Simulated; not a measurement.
# Which axis? Three views of BiRh

BiRh in the hexagonal space group P6₃mc, with a = 3.333 Å and c = 8.934 Å. Cell and atoms were relaxed with LDA.

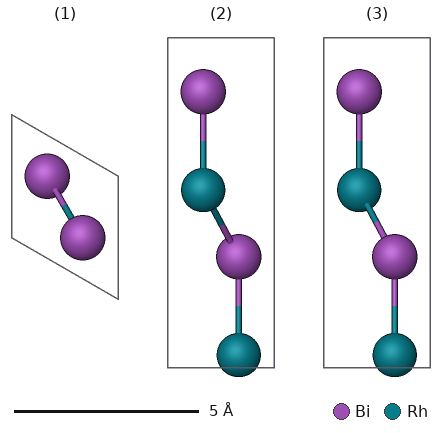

## Exercises

1. Which panel looks down c?

## Answers

1. Panel (1). Down c the outline of a hexagonal cell is a rhombus with angles of 60° and 120°, 3.33 Å on a side. The other two show rectangles of 2.89 by 8.93 Å, since a and b make an angle of 120° and so one of them is seen foreshortened.

Atoms that lie behind one another merge in such a view: the 4 balls drawn show at 4 places down a, 4 places down b and 2 places down c.

The structure was constructed for the calculation and doesn't come from an experiment.

Run time: 97 s on 2 threads of Arm Neoverse V1, shared host (cell relaxation, LDA, BiRh, 4 atoms, k-mesh 15×15×6, cutoff 420 eV).
